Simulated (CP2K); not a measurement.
# A workflow on P3H3 (cyclo-(PH)3), part 2 of 2

CP2K 2026.2. The steps go on from the part before.

## Step 3: A short trajectory at GFN2-xTB (NVE dynamics) (run 2)

Input file gas.inp:

```
&GLOBAL
  PROJECT_NAME gas
  RUN_TYPE MD
  PRINT_LEVEL LOW
  SEED 1293
&END

! ionic moves
&MOTION
  &MD
    ENSEMBLE NVE
    STEPS 80
    TIMESTEP 0.25
    TEMPERATURE 800
  &END
  ! extra output
  &PRINT
    &TRAJECTORY
      &EACH
        MD 1
      &END
    &END
    &FORCES ON
      &EACH
        MD 1
      &END
    &END
    &RESTART OFF
    &END
    &RESTART_HISTORY OFF
    &END
  &END
&END

&FORCE_EVAL
  METHOD Quickstep
  &DFT
    ! Quickstep
    &QS
      METHOD XTB
      EPS_DEFAULT 1.0E-10
      &XTB
        GFN_TYPE TBLITE
        &TBLITE
          METHOD GFN2
        &END
        CHECK_ATOMIC_CHARGES F
      &END
    &END
    ! no periodic images
    &POISSON
      PERIODIC NONE
      POISSON_SOLVER ANALYTIC
    &END
    &SCF
      SCF_GUESS ATOMIC
      EPS_SCF 1.0E-06
      MAX_SCF 150
      ADDED_MOS 4
      &DIAGONALIZATION
        ALGORITHM STANDARD
      &END
      &MIXING
        METHOD DIRECT_P_MIXING
        ALPHA 0.4
      &END
    &END
    ! extra output
    &PRINT
      &MOMENTS
        PERIODIC F
        REFERENCE COM
        MAX_MOMENT 1
      &END
      &MULLIKEN OFF
      &END
      &HIRSHFELD OFF
      &END
    &END
  &END
  ! atoms, cell and kinds
  &SUBSYS
    &CELL
      ABC 12.3 12.2 13.6
      PERIODIC NONE
    &END
    &COORD
      P      7.282704     5.474764     7.577154
      P      6.046920     7.192626     6.979524
      P      5.764668     5.256975     6.044634
      H      6.454636     5.007374     8.605952
      H      5.017296     7.005420     7.910856
      H      6.650914     5.529012     4.994048
    &END
  &END
&END
```

Launch:

```
OMP_NUM_THREADS=1 cp2k.psmp gas.inp > gas.out
```

Output:

```text
CP2K| version string:                                       CP2K version 2026.2
 CP2K| Input file name                                                   gas.inp

 GLOBAL| Basis set file name                                           BASIS_SET
 GLOBAL| Potential file name                                           POTENTIAL
 GLOBAL| Coordinate file name                                      __STD_INPUT__
 GLOBAL| Method name                                                        CP2K
 GLOBAL| Project name                                                        gas
 GLOBAL| Run type                                                             MD
 GLOBAL| FFT library                                                       FFTW3
 GLOBAL| Diagonalization library                                       ScaLAPACK
 GLOBAL| Global print level                                                  LOW
 GLOBAL| Total number of message passing processes                             1
 GLOBAL| Number of threads for this process                                    1
 GLOBAL| CPU model name                          AMD EPYC 7R43 64-Core Processor

 GENERATE|  Preliminary Number of Bonds generated:                             0
 GENERATE|  Achieved consistency in connectivity generation.

                  #####   #####        #     #   #     #       #
                 #     # #     #      #    ##### #     #   # #####  ####
                 #     # #           #       #   ###   #       #   #    #
                 #     #  #####     #        #   #  #  #   #   #   ######
                 #   # #       #   #         #   #   # #   #   #   #
                 #    #  #     #  #          #   #  #  # # #   #    #   #
                  #### #  #####  #           #   ###   ##  #   #     ###

                                   GFN2-xTB
                                 Version 0.0

 TOTAL NUMBERS AND MAXIMUM NUMBERS

  Total number of            - Atomic kinds:                                   2
                             - Atoms:                                          6
                             - Shell sets:                                    12
                             - Shells:                                        12
                             - Primitive Cartesian functions:                 42
                             - Cartesian basis functions:                     33
                             - Spherical basis functions:                     30

  Maximum angular momentum of the orbital basis functions:                     2

 SCF PARAMETERS         Density guess:                                    ATOMIC
                        --------------------------------------------------------
                        max_scf:                                             150
                        max_scf_history:                                       0
                        max_diis:                                              4
                        --------------------------------------------------------
                        eps_scf:                                        1.00E-06
                        eps_scf_history:                                0.00E+00
                        eps_diis:                                       1.00E-01
                        eps_eigval:                                     1.00E-05
                        --------------------------------------------------------
                        level_shift [a.u.]:                             0.000000
                        added MOs                                        21    0
                        --------------------------------------------------------
                        Mixing method:                           DIRECT_P_MIXING
                        --------------------------------------------------------
                        Smear method:                                FERMI_DIRAC
                        Electronic temperature [K]:                        300.0
                        Electronic temperature [a.u.]:                  9.50E-04
                        Accuracy threshold:                             1.00E-06
                        --------------------------------------------------------
                        No outer SCF

 MD_PAR| Molecular dynamics protocol (MD input parameters)
 MD_PAR| Ensemble type                                                       NVE
 MD_PAR| Number of time steps                                                 80
 MD_PAR| Time step [fs]                                                 0.250000
 MD_PAR| Temperature [K]                                              800.000000
 MD_PAR| Temperature tolerance [K]                                      0.000000
 MD_PAR| Print MD information every                                    1 step(s)
 MD_PAR| File type   Print frequency [steps]                          File names
 MD_PAR| Coordinates          1                                    gas-pos-1.xyz
 MD_PAR| Velocities           1                                    gas-vel-1.xyz
 MD_PAR| Energies             1                                       gas-1.ener
 MD_PAR| Dump                20                                    gas-1.restart

 ROT| Rotational analysis information
 ROT| Principal axes and moments of inertia [a.u.]
[... 53 lines left out ...]
  Core Hamiltonian energy:                                     -9.13776013691142
[... 58 lines left out ...]
  *** SCF run converged in    11 steps ***
[... 50 lines left out ...]
  Step     Update method      Time    Convergence         Total energy    Change
[... 31 lines left out ...]
 TB_DIPOLE| Derivative [a.u.]      -0.00002891      -0.00004131       0.00012856
[... 63 lines left out ...]
 TB_DIPOLE| Moment [Debye]         -0.27771579      -0.16055466       0.27154632
[... 63 lines left out ...]
 TB_DIPOLE| Moment [a.u.]          -0.10004417      -0.06314120       0.10754882
[... 63 lines left out ...]
 TB_DIPOLE| Ref. Point [Bohr]      12.00837543      11.28311898      12.99500242
[... 63 lines left out ...]
 TB_DIPOLE| Dipole type                                             non-periodic
[... 62 lines left out ...]
  Total energy (extrapolated to T->0):                         -9.09013594119952
[... 63 lines left out ...]
  Total energy:                                                -9.08977219586547
[... 62 lines left out ...]
  Fermi energy:                                                -0.30508850521868
[... 63 lines left out ...]
  Electronic entropic energy:                                  -0.00000000000000
[... 62 lines left out ...]
  Non-self consistent dispersion energy:                        0.00000052297430
[... 62 lines left out ...]
  Self-consistent dispersion energy:                           -0.00473117428467
[... 62 lines left out ...]
  Electrostatic energy:                                         0.00478596449797
[... 61 lines left out ...]
  Repulsive potential energy:                                   0.05028212263384
[... 61 lines left out ...]
  Core Hamiltonian energy:                                     -9.13814265415986
[... 60 lines left out ...]
  *** SCF run converged in     9 steps ***
[... 50 lines left out ...]
  Step     Update method      Time    Convergence         Total energy    Change
[... 29 lines left out ...]
 TB_DIPOLE| Derivative [a.u.]       0.00003112      -0.00002028       0.00000293
[... 62 lines left out ...]
 TB_DIPOLE| Moment [Debye]         -0.13492690      -0.16795645       0.24274439
[... 62 lines left out ...]
 TB_DIPOLE| Moment [a.u.]          -0.05737970      -0.06650049       0.09261509
[... 44 lines left out ...]
 TB_DIPOLE| Ref. Point [Bohr]      12.00837543      11.28311898      12.99500242
[... 63 lines left out ...]
 TB_DIPOLE| Dipole type                                             non-periodic
[... 62 lines left out ...]
  Total energy (extrapolated to T->0):                         -9.08840355416195
[... 63 lines left out ...]
  Total energy:                                                -9.08840403131174
[... 62 lines left out ...]
  Fermi energy:                                                -0.30446549869432
[... 63 lines left out ...]
  Electronic entropic energy:                                  -0.00000000000000
[... 62 lines left out ...]
  Non-self consistent dispersion energy:                        0.00000049675922
[... 63 lines left out ...]
  Self-consistent dispersion energy:                           -0.00472212275602
[... 63 lines left out ...]
  Electrostatic energy:                                         0.00496090742255
[... 63 lines left out ...]
  Repulsive potential energy:                                   0.05131642553832
[... 63 lines left out ...]
  Core Hamiltonian energy:                                     -9.13898205800858
[... 62 lines left out ...]
  *** SCF run converged in    11 steps ***
[... 50 lines left out ...]
  Step     Update method      Time    Convergence         Total energy    Change
[... 31 lines left out ...]
 TB_DIPOLE| Derivative [a.u.]      -0.00004672       0.00000332       0.00005593
[... 62 lines left out ...]
 TB_DIPOLE| Moment [Debye]         -0.15866502      -0.27845791       0.15593096
[... 62 lines left out ...]
 TB_DIPOLE| Moment [a.u.]          -0.05749523      -0.11201029       0.06207137
[... 62 lines left out ...]
 TB_DIPOLE| Ref. Point [Bohr]      12.00837543      11.28311898      12.99500242
[... 62 lines left out ...]
 TB_DIPOLE| Dipole type                                             non-periodic
[... 61 lines left out ...]
  Total energy (extrapolated to T->0):                         -9.08674289827871
[... 62 lines left out ...]
  Total energy:                                                -9.08684396192415
[... 61 lines left out ...]
  Fermi energy:                                                -0.30460725647973
[... 1 line left out ...]
  Total energy:                                                -9.08698831747908
  Total energy (extrapolated to T->0):                         -9.08698831747908

 TB_DIPOLE| Dipole type                                             non-periodic
 TB_DIPOLE| Ref. Point [Bohr]      12.00837543      11.28311898      12.99500242
 TB_DIPOLE| Moment [a.u.]          -0.04983563      -0.12195760       0.06167855
 TB_DIPOLE| Moment [Debye]         -0.12666952      -0.30998527       0.15677123
 TB_DIPOLE| Derivative [a.u.]      -0.00000193       0.00001412      -0.00001538

 ENERGY| Total FORCE_EVAL ( QS ) energy [hartree]             -9.086988317479076

 MD| ***************************************************************************
 MD| Step number                                                              79
 MD| Time [fs]                                                         19.750000
 MD| Conserved quantity [hartree]                            -0.907642373280E+01
 MD| ---------------------------------------------------------------------------
 MD|                                          Instantaneous             Averages
 MD| CPU time per MD step [s]                      0.031666             0.032658
 MD| Energy drift per atom [K]           0.369580159075E+00   0.247653054105E+00
 MD| Potential energy [hartree]         -0.908698831748E+01  -0.908767535890E+01
 MD| Kinetic energy [hartree]            0.105645846805E-01   0.112493110293E-01
 MD| Temperature [K]                             556.004668           592.041205
 MD| ***************************************************************************
 MD| Estimated peak process memory after this step [MiB]                     191

 --------------------------
 MD STEP:           80 / 80
 --------------------------

 Extrapolation method: ASPC

 Number of electrons:                                                         18
 Number of occupied orbitals:                                                  9
 Number of molecular orbitals:                                                30

 Number of orbital functions:                                                 30
 Number of independent orbital functions:                                     30

 SCF WAVEFUNCTION OPTIMIZATION

  Step     Update method      Time    Convergence         Total energy    Change
  ------------------------------------------------------------------------------
     1 TBLite/Diag 0.40E+00    0.0     0.00438399        -9.0871699487 -9.09E+00
     2 TBLite/Diag 0.40E+00    0.0     0.00018829        -9.0871701835 -2.35E-07
     3 TBLite/Diag 0.40E+00    0.0     0.00008225        -9.0871702057 -2.21E-08
     4 TBLite/Diag 0.40E+00    0.0     0.00004980        -9.0871702100 -4.33E-09
     5 TBLite/Diag 0.40E+00    0.0     0.00004593        -9.0871702118 -1.82E-09
     6 TBLite/Diag 0.40E+00    0.0     0.00005287        -9.0871702127 -8.96E-10
     7 TBLite/Diag 0.40E+00    0.0     0.00000906        -9.0871702128 -5.18E-11
     8 TBLite/Diag 0.40E+00    0.0     0.00000304        -9.0871702128 -7.83E-12
     9 TBLite/Diag 0.40E+00    0.0     0.00000186        -9.0871702128 -2.76E-12
    10 TBLite/Diag 0.40E+00    0.0     0.00000085        -9.0871702128 -4.92E-13

  *** SCF run converged in    10 steps ***

  Core Hamiltonian energy:                                     -9.13690267326850
  Repulsive potential energy:                                   0.04943442258951
  Electrostatic energy:                                         0.00502828776760
  Self-consistent dispersion energy:                           -0.00473077594362
  Non-self consistent dispersion energy:                        0.00000052608557
  Correction for halogen bonding:                               0.00000000000000
  Electronic entropic energy:                                  -0.00000000000000
  Fermi energy:                                                -0.30460140373524

  Total energy:                                                -9.08717021276945
  Total energy (extrapolated to T->0):                         -9.08717021276945

 TB_DIPOLE| Dipole type                                             non-periodic
 TB_DIPOLE| Ref. Point [Bohr]      12.00837543      11.28311898      12.99500242
 TB_DIPOLE| Moment [a.u.]          -0.05165904      -0.12337147       0.06092908
 TB_DIPOLE| Moment [Debye]         -0.13130416      -0.31357896       0.15486627
 TB_DIPOLE| Derivative [a.u.]       0.00000316       0.00001600      -0.00002468

 ENERGY| Total FORCE_EVAL ( QS ) energy [hartree]             -9.087170212769450

 MD| ***************************************************************************
 MD| Step number                                                              80
 MD| Time [fs]                                                         20.000000
 MD| Conserved quantity [hartree]                            -0.907642417527E+01
 MD| ---------------------------------------------------------------------------
 MD|                                          Instantaneous             Averages
 MD| CPU time per MD step [s]                      0.032006             0.032650
 MD| Energy drift per atom [K]           0.346293235186E+00   0.248886056369E+00
 MD| Potential energy [hartree]         -0.908717021277E+01  -0.908766904458E+01
 MD| Kinetic energy [hartree]            0.107460374985E-01   0.112430201102E-01
 MD| Temperature [K]                             565.554368           591.710119
 MD| ***************************************************************************
 MD| Estimated peak process memory after this step [MiB]                     191

 MEMORY| Estimated peak process memory [MiB]                                 191

 -------------------------------------------------------------------------------
 -                                                                             -
 -                                T I M I N G                                  -
 -                                                                             -
 -------------------------------------------------------------------------------
 SUBROUTINE                       CALLS  ASD         SELF TIME        TOTAL TIME
                                MAXIMUM       AVERAGE  MAXIMUM  AVERAGE  MAXIMUM
 CP2K                                 1  1.0    0.004    0.004    2.627    2.627
 qs_mol_dyn_low                       1  2.0    0.005    0.005    2.617    2.617
 qs_forces                           81  4.0    0.004    0.004    2.408    2.408
 velocity_verlet                     80  3.0    0.008    0.008    2.385    2.385
 qs_energies                         81  5.0    0.003    0.003    2.185    2.185
 scf_env_do_scf                      81  6.0    0.002    0.002    1.644    1.644
 scf_env_do_scf_inner_loop          859  7.0    0.112    0.112    1.638    1.638
 qs_scf_new_mos                     859  8.0    0.006    0.006    1.278    1.278
 cp_dbcsr_plus_fm_fm_t             1021  9.8    0.009    0.009    0.749    0.749
 calculate_dm_sparse                940  9.0    0.004    0.004    0.694    0.694
 dbcsr_multiply_generic            1411 11.0    0.035    0.035    0.684    0.684
 make_m2s                          2822 12.0    0.022    0.022    0.379    0.379
 init_scf_run                        81  6.0    0.001    0.001    0.366    0.366
 scf_env_initial_rho_setup           81  7.0    0.001    0.001    0.349    0.349
 wfi_extrapolate                     81  8.0    0.003    0.003    0.346    0.346
 -------------------------------------------------------------------------------

 -------------------------------------------------------------------------------
```

Run time: 3.9 s. Hardware: 1 thread of AMD EPYC 7R43 (Zen 3), shared host; peak memory 0.19 GiB.

The path in brief:

| step | potential energy change (eV) | largest force (eV/Å) | temperature (K) |
| --- | --- | --- | --- |
| 0 | 0.0000 | 0.0005 | 800 |
| 4 | 0.0148 | 0.4787 | 771 |
| 8 | 0.0506 | 0.8336 | 702 |
| 12 | 0.0876 | 1.0718 | 631 |
| 16 | 0.1080 | 1.1913 | 591 |
| 20 | 0.1077 | 1.2202 | 592 |
| 24 | 0.0959 | 1.1599 | 615 |
| 28 | 0.0865 | 1.0255 | 633 |
| 32 | 0.0898 | 0.8855 | 626 |
| 36 | 0.1101 | 0.9726 | 587 |
| 40 | 0.1431 | 1.2554 | 523 |
| 44 | 0.1737 | 1.6380 | 464 |
| 48 | 0.1815 | 1.7965 | 449 |
| 52 | 0.1586 | 1.6177 | 494 |
| 56 | 0.1206 | 1.2358 | 567 |
| 60 | 0.0928 | 0.9852 | 621 |
| 64 | 0.0893 | 0.9802 | 627 |
| 68 | 0.1064 | 1.1617 | 594 |
| 72 | 0.1273 | 1.3185 | 554 |
| 76 | 0.1345 | 1.3933 | 540 |
| 80 | 0.1214 | 1.3741 | 566 |

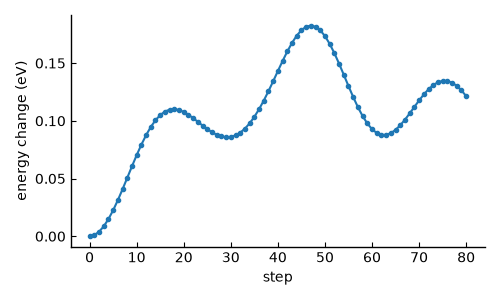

Energy along the run.

## Step 4: Results

The summary covers parts 1 to 2.

| quantity | value |
| --- | --- |
| run 1, GFN2-xTB: total energy at the end | -9.09163 Eh |
| run 1, GFN2-xTB: dipole moment (from atomic charges alone) | 0.47 D |
| run 2, GFN2-xTB: potential energy of the last frame | -9.08717 Eh |

In words: The dipole (run 1, GFN2-xTB) comes from point charges on the atoms alone, without atomic dipoles, so it is partial. The optimisation (run 1, GFN2-xTB) took 1 steps and changed the energy by -0.000 eV. The run spans only 20 fs, so it is not equilibrated: the temperature averages 545 K over its second half, against 800 K at the start, as kinetic energy flows into the vibrations of a start near a minimum.
